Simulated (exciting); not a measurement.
# Core excitons at the F K edge of RbAsF6

Aim: the F K absorption edge of RbAsF6 with the electron–hole interaction treated explicitly, and what each term of the kernel does.

Calculated with exciting sodium; X-ray absorption, core-level Bethe-Salpeter equation, exchange and statically screened direct term, Tamm-Dancoff, all-electron LAPW+lo LDA.

## Step 1: Starting point

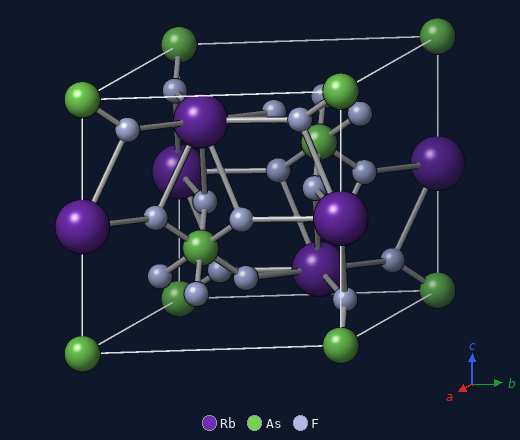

Start, viewed slightly off an axis; rubidium purple, arsenic green, fluorine light blue. This picture shows the conventional cell, with its axes. Bonds to atoms that aren't drawn are left out. Some periodic images of atoms are drawn too.

As a file:

```cif
data_structure
_symmetry_space_group_name_H-M 'P 1'
_symmetry_Int_Tables_number 1
_cell_length_a 4.9554
_cell_length_b 4.9554
_cell_length_c 4.9554
_cell_angle_alpha 97.213
_cell_angle_beta 97.213
_cell_angle_gamma 97.213
_cell_volume 118.53
loop_
_atom_site_label
_atom_site_type_symbol
_atom_site_fract_x
_atom_site_fract_y
_atom_site_fract_z
_atom_site_occupancy
Rb1 Rb 0.50000 0.50000 0.50000 1
As2 As 0.00000 0.00000 0.00000 1
F3 F 0.71201 0.79961 0.07741 1
F4 F 0.92259 0.28799 0.20039 1
F5 F 0.20039 0.92259 0.28799 1
F6 F 0.28799 0.20039 0.92259 1
F7 F 0.79961 0.07741 0.71201 1
F8 F 0.07741 0.71201 0.79961 1
```

Differences between curves are given as r.m.s. difference over r.m.s. height.

## Step 2: The self-consistent potential

The species files are the program's own, with muffin-tin radii set in the input.

input.xml reads:

```
<input>
  <title>RbAsF6</title>
  <structure speciespath="." autormt="false" epslat="1.0e-5">
    <crystal>
      <basevect>7.0249790150 4.0558735253 4.6787359265</basevect>
      <basevect>-7.0249790150 4.0558735253 4.6787359265</basevect>
      <basevect>0.0000000000 -8.1117470506 4.6787359265</basevect>
    </crystal>
    <species speciesfile="Rb.xml" rmt="2.040">
      <atom coord="0.5000000000 0.5000000000 0.5000000000"/>
    </species>
    <species speciesfile="As.xml" rmt="1.855">
      <atom coord="0.0000000000 0.0000000000 0.0000000000"/>
    </species>
    <species speciesfile="F.xml" rmt="1.345">
      <atom coord="0.7120121400 0.7996116400 0.0774148000"/>
      <atom coord="0.9225852000 0.2879878600 0.2003883600"/>
      <atom coord="0.2003883600 0.9225852000 0.2879878600"/>
      <atom coord="0.2879878600 0.2003883600 0.9225852000"/>
      <atom coord="0.7996116400 0.0774148000 0.7120121400"/>
      <atom coord="0.0774148000 0.7120121400 0.7996116400"/>
    </species>
  </structure>
  <groundstate do="fromscratch" xctype="LDA_PW" ngridk="3 3 3" rgkmax="6.5" gmaxvr="14" nempty="8" swidth="0.001" maxscl="100" epsengy="1e-5"/>
</input>
```

The run is started by

```sh
OMP_NUM_THREADS=1 mpirun -n 4 exciting
```

Log:

```text
EXCITING SODIUM started
********************************************************************************
* Ground-state run starting from atomic densities                              *
********************************************************************************
+ Starting initialization                                                      +
 Lattice vectors (cartesian) :
      7.0249790150      4.0558735253      4.6787359265
     -7.0249790150      4.0558735253      4.6787359265
      0.0000000000     -8.1117470506      4.6787359265
 Reciprocal lattice vectors (cartesian) :
      0.4472031371      0.2581928516      0.4476412294
     -0.4472031371      0.2581928516      0.4476412294
      0.0000000000     -0.5163857032      0.4476412294
 Unit cell volume                           :     799.8512342616
 Brillouin zone volume                      :       0.3101204359
 Species :    1 (Rb)
     parameters loaded from                 :    Rb.xml
     name                                   :    rubidium
     nuclear charge                         :     -37.00000000
     electronic charge                      :      37.00000000
     atomic mass                            :  155798.26850000
     muffin-tin radius                      :       2.04000000
     # of radial points in muffin-tin       :     400
     atomic positions (lattice) :
       1 :   0.00000000  0.00000000  0.00000000
 Species :    2 (As)
     parameters loaded from                 :    As.xml
     name                                   :    arsenic
     nuclear charge                         :     -33.00000000
     electronic charge                      :      33.00000000
     atomic mass                            :  136573.72190000
     muffin-tin radius                      :       1.85500000
     # of radial points in muffin-tin       :     350
     atomic positions (lattice) :
       1 :   0.50000000  0.50000000  0.50000000
 Species :    3 (F)
     parameters loaded from                 :    F.xml
     name                                   :    fluorine
     nuclear charge                         :      -9.00000000
     electronic charge                      :       9.00000000
     atomic mass                            :   34631.97043000
     muffin-tin radius                      :       1.34500000
     # of radial points in muffin-tin       :     250
     atomic positions (lattice) :
       1 :   0.21201214  0.29961164  0.57741480
       2 :   0.42258520  0.78798786  0.70038836
       3 :   0.70038836  0.42258520  0.78798786
       4 :   0.78798786  0.70038836  0.42258520
       5 :   0.29961164  0.57741480  0.21201214
       6 :   0.57741480  0.21201214  0.29961164
 Total number of atoms per unit cell        :       8
 Spin treatment                             :    spin-unpolarised
 Number of Bravais lattice symmetries       :      12
 Number of crystal symmetries               :       6
 k-point grid                               :       3    3    3
 Total number of k-points                   :       6
 k-point set is reduced with crystal symmetries
 R^MT_min * |G+k|_max (rgkmax)              :       6.50000000
 Species with R^MT_min                      :       3 (F)
 Maximum |G+k| for APW functions            :       4.83271375
 Maximum |G| for potential and density      :      14.00000000
 G-vector grid sizes                        :      45    45    45
 Total number of G-vectors                  :   37041
 Maximum angular momentum used for
     APW functions                          :       8
     computing H and O matrix elements      :       8
     potential and density                  :       8
     inner part of muffin-tin               :       2
 Total nuclear charge                       :    -124.00000000
 Total electronic charge                    :     124.00000000
 Total core charge                          :      58.00000000
 Total valence charge                       :      66.00000000
 Number of empty states                     :       8
 Total number of valence states             :      42
 Maximum Hamiltonian size                   :    1589
 Maximum number of plane-waves              :    1537
 Total number of local-orbitals             :      52
 Exchange-correlation type                  :       3
     Perdew-Wang, Phys. Rev. B 45, 13244 (1992)
 Smearing scheme                            :    Gaussian
 Smearing width                             :       0.00100000
 Using multisecant Broyden potential mixing
+ Ending initialization                                                        +
********************************************************************************
* Groundstate module started                                                   *
********************************************************************************
 Output level for this task is set to normal
+ Self-consistent loop started                                                 +
 Density and potential initialised from atomic data
+ SCF iteration number :    1                                                  +
 Total energy                               :     -5828.88361345
 _______________________________________________________________
 Fermi energy                               :         0.02033306
 Kinetic energy                             :      5971.08724583
 Coulomb energy                             :    -11562.03919130
 Exchange energy                            :      -227.62341934
 Correlation energy                         :       -10.30824864
 DOS at Fermi energy (states/Ha/cell)       :         0.00000000
 Electron charges :
     core                                   :        58.00000000
     core leakage                           :         0.00621486
     valence                                :        66.00000000
     interstitial                           :        14.51470883
     charge in muffin-tin spheres :
                  atom     1    Rb          :        34.09763182
                  atom     2    As          :        29.41723637
                  atom     3     F          :         7.66173716
                  atom     4     F          :         7.66173716
                  atom     5     F          :         7.66173716
                  atom     6     F          :         7.66173716
                  atom     7     F          :         7.66173716
                  atom     8     F          :         7.66173716
     total charge in muffin-tins            :       109.48529117
     total charge                           :       124.00000000
 Estimated fundamental gap                  :         0.26643127
        valence-band maximum at    1      0.0000  0.0000  0.0000
     conduction-band minimum at    1      0.0000  0.0000  0.0000
[... further iterations ...]
| Convergence targets achieved. Performing final SCF iteration                 +
 Total energy                               :     -5832.35977636
 _______________________________________________________________
 Fermi energy                               :         0.04753820
 Kinetic energy                             :      5963.79861088
 Coulomb energy                             :    -11558.98708812
 Exchange energy                            :      -226.89241526
 Correlation energy                         :       -10.27888385
 DOS at Fermi energy (states/Ha/cell)       :         0.00000000
 Electron charges :
     core                                   :        58.00000000
     core leakage                           :         0.00602930
     valence                                :        66.00000000
     interstitial                           :        15.33699342
     charge in muffin-tin spheres :
                  atom     1    Rb          :        34.13627177
                  atom     2    As          :        29.84116913
                  atom     3     F          :         7.44759428
                  atom     4     F          :         7.44759428
                  atom     5     F          :         7.44759428
                  atom     6     F          :         7.44759428
                  atom     7     F          :         7.44759428
                  atom     8     F          :         7.44759428
     total charge in muffin-tins            :       108.66300658
     total charge                           :       124.00000000
 Estimated fundamental gap                  :         0.19941885
        valence-band maximum at    1      0.0000  0.0000  0.0000
     conduction-band minimum at    1      0.0000  0.0000  0.0000
+ Self-consistent loop stopped                                                 +
 STATE.OUT is written
********************************************************************************
* Groundstate module stopped                                                   *
********************************************************************************
 Total time spent (seconds)                 :       189.72
- CAUTION! Warnings have been written in file WARNING.OUT !                    -
| EXCITING SODIUM stopped                                                      =
```

The job ended after 3.2 min (4 MPI ranks of Intel Xeon at 2.70GHz, shared host).

The warnings file holds hints only, no warning.

The mesh shows a gap of 5.43 eV. Core levels (Dirac, from the valence top):

```tsv
atom	level	energy (eV)
F	1s1/2	-647.5
```

## Step 3: A richer basis for the empty states

Each species file gets more local orbitals, built from u and its energy derivative at 0.15 Ha and u at 0.9 Ha.

input.xml is that of step 2.

SPECIES.xml, added lines reads:

```
<lo l="L">  <!-- L = 0, 1, 2 -->
  <wf matchingOrder="0" trialEnergy="0.1500" searchE="false"/>
  <wf matchingOrder="1" trialEnergy="0.1500" searchE="false"/>
  <wf matchingOrder="0" trialEnergy="0.9000" searchE="false"/>
</lo>
```

The run is started by

```sh
OMP_NUM_THREADS=1 mpirun -n 4 exciting
```

Log:

```text
EXCITING SODIUM started
********************************************************************************
* Ground-state run starting from atomic densities                              *
********************************************************************************
+ Starting initialization                                                      +
[... lattice and species ...]
 Spin treatment                             :    spin-unpolarised
 Number of Bravais lattice symmetries       :      12
[...]
+ Self-consistent loop stopped                                                 +
 STATE.OUT is written
********************************************************************************
* Groundstate module stopped                                                   *
********************************************************************************
 Total time spent (seconds)                 :       392.03
- CAUTION! Warnings have been written in file WARNING.OUT !                    -
| EXCITING SODIUM stopped                                                      =
[key lines of the parts left out:]
Total energy                               :     -5832.36368528
Fermi energy                               :         0.04829596
```

The job ended after 6.6 min (4 MPI ranks).

Against the first ground state the total energy moves by -13 meV an atom and the gap by 0.01 eV.

(Part 1 of 3 ends here.)

[Banner, clock and machine lines of the logs are left out without a mark of their own.]

[Logs are printed without paths, hosts, clocks, repeated set-up lines and the standing remarks that a program may print on its own settings, such as how far it seeks lower states.]

[Hosts, paths, dates, database ids (printed as entryN), source tags and the programs' standing remarks are cut or masked in the printed files.]
